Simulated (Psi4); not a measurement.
Interaction calculation, with input and output: AlH2OF (part 1 of 2)

- system: AlH2OF
- method: B3LYP/def2-SVP, RKS, dispersion D4 (Psi4 1.11)

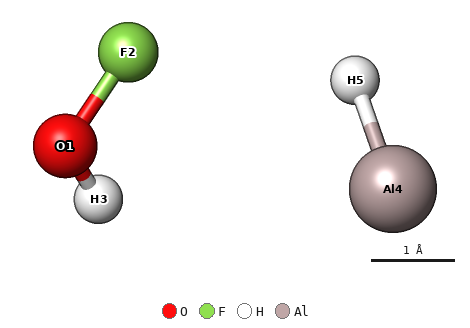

*The structure as given in the input (ball-and-stick view, seen at a tilt; atoms are numbered from 1 in the order of the input). Sticks mark near contacts.*

Bond lengths as drawn: Al–H 1.61 Å, F–O 1.39 Å and H–O 0.97 Å.

### The input (run.py)
```python
import psi4

psi4.set_memory('1600 MB')
psi4.set_num_threads(1)
psi4.core.set_output_file('run.log', False)

molecule = psi4.geometry("""
0 1
O      0.414430    -0.197140     0.208800
F     -0.212000     1.020440    -0.004820
H     -0.202430    -0.823300    -0.203980
--
0 1
Al    -0.753650     0.512680    -3.555290
H     -1.518650     1.404010    -2.449120
units angstrom
symmetry c1
no_reorient
no_com
""")

E, wfn = psi4.energy('b3lyp-d4/def2-SVP', bsse_type=['cp', 'nocp'], molecule=molecule, return_wfn=True)
print('E =', round(E, 9))
```

Run on 1 thread of INTEL XEON PLATINUM @ 2.30GHz (Emerald Rapids), 24 GiB of memory available, shared host.

Run as:
```bash
python run.py
```

### What the program printed
```
Psi4 1.11 release

   => Loading Basis Set <=

    Name: DEF2-SVP
    Role: ORBITAL
    Keyword: BASIS

   => B3LYP-D4(BJ,EEQ)ATM: Empirical Dispersion <=

        a1 =       0.408680
        a2 =       4.538071
       alp =      16.000000
        s6 =       1.000000
        s8 =       2.029294
        s9 =       1.000000
        ga =       3.000000
        gc =       2.000000
        wf =       6.000000

         ---------------------------------------------------------
                                   SCF
                              RKS Reference
                        1 Threads,   1525 MiB Core
         ---------------------------------------------------------

  ==> Geometry <==

    Molecular point group: c1
    Full point group: C1

    Geometry (in Bohr), charge = 0, multiplicity = 1:

       Center              X                  Y                   Z               Mass
    ------------   -----------------  -----------------  -----------------  -----------------
         O            0.783159198173    -0.372540608373     0.394574814996    15.994914619570
         F           -0.400621938597     1.928352127462    -0.009108479925    18.998403162730
         H           -0.382537259576    -1.555811519089    -0.385466335071     1.007825032230

  Running in c1 symmetry.

  Rotational constants: A =      5.84663  B =      0.74636  C =      0.66187 [cm^-1]
  Rotational constants: A = 175277.69042  B =  22375.28497  C =  19842.29311 [MHz]
  Nuclear repulsion =   34.420598141555963

  Charge       = 0
  Multiplicity = 1
  Electrons    = 18
  Nalpha       = 9
  Nbeta        = 9

  ==> Algorithm <==

  SCF Algorithm Type is DF.
  DIIS enabled.
  MOM disabled.
  Fractional occupation disabled.
  Guess Type is SAD.
  Energy threshold   = 1.00e-06
  Density threshold  = 1.00e-06
  Integral threshold = 1.00e-12

  ==> Primary Basis <==

  Basis Set: DEF2-SVP
    Blend: DEF2-SVP
    Number of shells: 15
    Number of basis functions: 33
    Number of Cartesian functions: 35
    Spherical Harmonics?: true
    Max angular momentum: 2

  ==> DFT Potential <==

   => LibXC <=

    Version 7.1.2

   => Composite Functional: B3LYP-D4BJEEQATM <=

    B3LYP-d4bjeeqatm Hyb-GGA Exchange-Correlation Functional

    Deriv               =              1
    GGA                 =           TRUE
    Meta                =          FALSE

    Exchange Hybrid     =           TRUE
    MP2 Hybrid          =          FALSE

   => Exchange Functionals <=

    0.0800   Slater exchange
    0.7200         Becke 88

   => Exact (HF) Exchange <=

    0.2000               HF

   => Correlation Functionals <=

    0.1900   Vosko, Wilk & Nusair (VWN5_RPA)
    0.8100   Lee, Yang & Parr

   => LibXC Density Thresholds  <==

    XC_HYB_GGA_XC_B3LYP:  1.00E-15

   => Molecular Quadrature <=

    Radial Scheme          =       TREUTLER
    Pruning Scheme         =           NONE
    Nuclear Scheme         =       TREUTLER

    Blocking Scheme        =         OCTREE
    BS radius alpha        =              1
    Pruning alpha          =              1
    Radial Points          =             75
    Spherical Points       =            302
    Total Points           =          66029
    Total Blocks           =            561
    Max Points             =            254
    Max Functions          =             33
    Weights Tolerance      =       1.00E-15

   => Loading Basis Set <=

    Name: (DEF2-SVP AUX)
    Role: JKFIT
    Keyword: DF_BASIS_SCF

  ==> Integral Setup <==

  DFHelper Memory: AOs need 0.002 GiB; user supplied 1.059 GiB.
  SCF_SUBTYPE=INCORE selected. In-core MEM_DF algorithm will be used.
  Using in-core AOs.

  ==> MemDFJK: Density-Fitted J/K Matrices <==

    J tasked:                   Yes
    K tasked:                   Yes
    wK tasked:                   No
    Memory [MiB]:              1084
    Algorithm:                 Core
    Schwarz Cutoff:           1E-12
    Mask sparsity (%):       0.0000
    Fitting Condition:        1E-10

   => Auxiliary Basis Set <=

  Basis Set: (DEF2-SVP AUX)
    Blend: DEF2-UNIVERSAL-JKFIT
    Number of shells: 56
    Number of basis functions: 172
    Number of Cartesian functions: 206
    Spherical Harmonics?: true
    Max angular momentum: 4

  Cached 100.0% of DFT collocation blocks in 0.059 [GiB].

  Minimum eigenvalue in the overlap matrix is 2.8216760920E-02.
  Reciprocal condition number of the overlap matrix is 8.2694566839E-03.
    Using symmetric orthogonalization.

  ==> Pre-Iterations <==

  SCF Guess: Superposition of Atomic Densities via on-the-fly atomic UHF (no occupation information).

   -------------------------
    Irrep   Nso     Nmo
   -------------------------
     A         33      33
   -------------------------
    Total      33      33
   -------------------------

  ==> Iterations <==

                           Total Energy        Delta E     RMS |[F,P]|

   @DF-RKS iter SAD:  -175.07015765635111   -1.75070e+02   0.00000e+00
   @DF-RKS iter   1:  -175.34686527038781   -2.76708e-01   1.05136e-02 DIIS/ADIIS
   @DF-RKS iter   2:  -175.32490208809827    2.19632e-02   1.27680e-02 DIIS/ADIIS
   @DF-RKS iter   3:  -175.38627562878409   -6.13735e-02   3.65369e-03 DIIS/ADIIS
   @DF-RKS iter   4:  -175.39076147065620   -4.48584e-03   8.04421e-04 DIIS/ADIIS
   @DF-RKS iter   5:  -175.39098545550780   -2.23985e-04   7.22777e-05 DIIS
   @DF-RKS iter   6:  -175.39098732443514   -1.86893e-06   6.35677e-06 DIIS
   @DF-RKS iter   7:  -175.39098734017119   -1.57360e-08   9.55459e-07 DIIS
  Energy and wave function converged.

  ==> Post-Iterations <==

   Electrons on quadrature grid:
      Ntotal   =   18.0000002499 ; deviation = 2.499e-07

    Orbital Energies [Eh]
    ---------------------

    Doubly Occupied:

       1A    -24.719789     2A    -19.229359     3A     -1.242653
       4A     -0.944489     5A     -0.575837     6A     -0.493387
       7A     -0.473053     8A     -0.371764     9A     -0.306443

    Virtual:

      10A     -0.016536    11A      0.048218    12A      0.549941
      13A      0.872418    14A      0.879067    15A      0.879966
      16A      1.046500    17A      1.113539    18A      1.170216
      19A      1.223915    20A      1.398841    21A      1.536505
      22A      1.568603    23A      2.145442    24A      2.427076
      25A      2.551740    26A      2.668612    27A      2.888984
      28A      3.064280    29A      3.075749    30A      3.310051
      31A      3.378142    32A      3.569614    33A      4.057375

    Final Occupation by Irrep:
              A
    DOCC [     9 ]
    NA   [     9 ]
    NB   [     9 ]

  @DF-RKS Final Energy:  -175.39098734017119

   => Energetics <=

    Nuclear Repulsion Energy =             34.4205981415559634
    One-Electron Energy =                -311.6845203368060311
    Two-Electron Energy =                 117.5166232990210631
    DFT Exchange-Correlation Energy =     -15.6430715557908488
    Empirical Dispersion Energy =          -0.0006168881513300
    VV10 Nonlocal Energy =                  0.0000000000000000
    Total Energy =                       -175.3909873401711934

Computation Completed

Properties will be evaluated at   0.000000,   0.000000,   0.000000 [a0]

Properties computed using the SCF density matrix

 Multipole Moments:

 ------------------------------------------------------------------------------------
     Multipole            Electronic (a.u.)      Nuclear  (a.u.)        Total (a.u.)
 ------------------------------------------------------------------------------------

 L = 1.  Multiply by 2.5417464519 to convert [e a0] to [Debye]
 Dipole X            :         -2.6437807            2.2771389           -0.3666419
 Dipole Y            :        -13.4617390           12.8190328           -0.6427063
 Dipole Z            :         -2.9645039            2.6891559           -0.2753481
 Magnitude           :                                                    0.7895025

 ------------------------------------------------------------------------------------

	total time  =          1 seconds =       0.02 minutes

    Psi4 run time: 0:00:01.01

    -----------------------------------------------------------------------
                               Psi4 1.11 release

    h
    h
    h

    -----------------------------------------------------------------------

    Memory:     1.5 GiB
    Threads:    1
                ecpint, einsums, f̶o̶r̶t̶e̶, gauxc, gcp, g̶d̶m̶a̶, geometric, g̶p̶u̶_̶d̶f̶c̶c̶,
                i̶n̶t̶e̶g̶r̶a̶t̶o̶r̶x̶x̶, i̶p̶i̶, libefp, m̶d̶i̶, m̶p̶2̶d̶, m̶r̶c̶c̶, ooo,
                o̶p̶e̶n̶f̶e̶r̶m̶i̶o̶n̶p̶s̶i̶4̶, pcmsolver, p̶s̶i̶4̶f̶o̶c̶k̶c̶i̶, p̶s̶i̶x̶a̶s̶,
                p̶y̶e̶i̶n̶s̶u̶m̶s̶, r̶e̶s̶p̶, s̶i̶m̶i̶n̶t̶, s̶n̶s̶m̶p̶2̶,
                v̶2̶r̶d̶m̶_̶c̶a̶s̶s̶c̶f̶

  ==> Geometry <==

    Molecular point group: c1
    Full point group: C1

    Geometry (in Bohr), charge = 0, multiplicity = 1:

       Center              X                  Y                   Z               Mass
    ------------   -----------------  -----------------  -----------------  -----------------
         AL          -1.424192094451     0.968824790000    -6.718524396579    26.981538530000
         H           -2.869832580426     2.653194377404    -4.628166048381     1.007825032230

  Running in c1 symmetry.

  Rotational constants: A =      8.64619  B =      0.04533  C =      0.04510 [cm^-1]
  Rotational constants: A = 259206.31285  B =   1359.01165  C =   1351.92355 [MHz]
  Nuclear repulsion =    4.263653033823626

  Charge       = 0
  Multiplicity = 1
  Electrons    = 14
  Nalpha       = 7
  Nbeta        = 7

  ==> Primary Basis <==

  Basis Set: DEF2-SVP
    Blend: DEF2-SVP
    Number of shells: 11
    Number of basis functions: 23
    Number of Cartesian functions: 24
    Spherical Harmonics?: true
    Max angular momentum: 2

   => Molecular Quadrature <=

    Radial Scheme          =       TREUTLER
    Pruning Scheme         =           NONE
    Nuclear Scheme         =       TREUTLER

    Blocking Scheme        =         OCTREE
    BS radius alpha        =              1
    Pruning alpha          =              1
    Radial Points          =             75
    Spherical Points       =            302
    Total Points           =          43421
    Total Blocks           =            388
    Max Points             =            251
    Max Functions          =             23
    Weights Tolerance      =       1.00E-15

  ==> Integral Setup <==

  DFHelper Memory: AOs need 0.001 GiB; user supplied 1.090 GiB.
  SCF_SUBTYPE=INCORE selected. In-core MEM_DF algorithm will be used.
  Using in-core AOs.

  ==> MemDFJK: Density-Fitted J/K Matrices <==

    J tasked:                   Yes
    K tasked:                   Yes
    wK tasked:                   No
    Memory [MiB]:              1116
    Algorithm:                 Core
    Schwarz Cutoff:           1E-12
    Mask sparsity (%):       0.0000
    Fitting Condition:        1E-10

   => Auxiliary Basis Set <=

  Basis Set: (DEF2-SVP AUX)
    Blend: DEF2-UNIVERSAL-JKFIT
    Number of shells: 44
    Number of basis functions: 146
    Number of Cartesian functions: 175
    Spherical Harmonics?: true
    Max angular momentum: 4

  Cached 100.0% of DFT collocation blocks in 0.027 [GiB].

  Minimum eigenvalue in the overlap matrix is 5.8654664875E-02.
  Reciprocal condition number of the overlap matrix is 1.8844205544E-02.
    Using symmetric orthogonalization.

  ==> Pre-Iterations <==

  SCF Guess: Superposition of Atomic Densities via on-the-fly atomic UHF (no occupation information).

   -------------------------
    Irrep   Nso     Nmo
   -------------------------
     A         23      23
   -------------------------
    Total      23      23
   -------------------------

  ==> Iterations <==

                           Total Energy        Delta E     RMS |[F,P]|

   @DF-RKS iter SAD:  -242.56088413293986   -2.42561e+02   0.00000e+00
   @DF-RKS iter   1:  -242.89987932501947   -3.38995e-01   5.86201e-03 DIIS/ADIIS
   @DF-RKS iter   2:  -242.91538602224162   -1.55067e-02   2.35901e-03 DIIS/ADIIS
   @DF-RKS iter   3:  -242.91881323386386   -3.42721e-03   2.92571e-04 DIIS/ADIIS
   @DF-RKS iter   4:  -242.91887090313128   -5.76693e-05   2.84545e-05 DIIS
   @DF-RKS iter   5:  -242.91887132603543   -4.22904e-07   3.85041e-06 DIIS
   @DF-RKS iter   6:  -242.91887133243878   -6.40335e-09   1.61211e-07 DIIS
  Energy and wave function converged.

  ==> Post-Iterations <==

   Electrons on quadrature grid:
      Ntotal   =   13.9999999155 ; deviation = -8.449e-08

    Final Occupation by Irrep:
              A
    DOCC [     7 ]
    NA   [     7 ]
    NB   [     7 ]

  @DF-RKS Final Energy:  -242.91887133243878

   => Energetics <=

    Nuclear Repulsion Energy =              4.2636530338236263
    One-Electron Energy =                -345.7976674958811145
    Two-Electron Energy =                 113.9084213950020938
    DFT Exchange-Correlation Energy =     -15.2924578761758490
    Empirical Dispersion Energy =          -0.0008203892075457
    VV10 Nonlocal Energy =                  0.0000000000000000
    Total Energy =                       -242.9188713324387834

Computation Completed

Properties will be evaluated at   0.000000,   0.000000,   0.000000 [a0]

Properties computed using the SCF density matrix

 Multipole Moments:

 ------------------------------------------------------------------------------------
     Multipole            Electronic (a.u.)      Nuclear  (a.u.)        Total (a.u.)
 ------------------------------------------------------------------------------------

 L = 1.  Multiply by 2.5417464519 to convert [e a0] to [Debye]
 Dipole X            :         21.3504008          -21.3843298           -0.0339290
 Dipole Y            :        -15.2083847           15.2479166            0.0395319
 Dipole Z            :         92.0180436          -91.9689832            0.0490604
 Magnitude           :                                                    0.0715603

 ------------------------------------------------------------------------------------

	total time  =          0 seconds =       0.00 minutes

    Psi4 run time: 0:00:00.42

    -----------------------------------------------------------------------
                               Psi4 1.11 release

    h
    h
    h
```

Timing: the Psi4 run behind this (5 atoms in its input) needed 8.1 s of wall time on one thread of Intel Xeon Platinum 8581C (Emerald Rapids). The machine was shared with other jobs, which can slow a run.
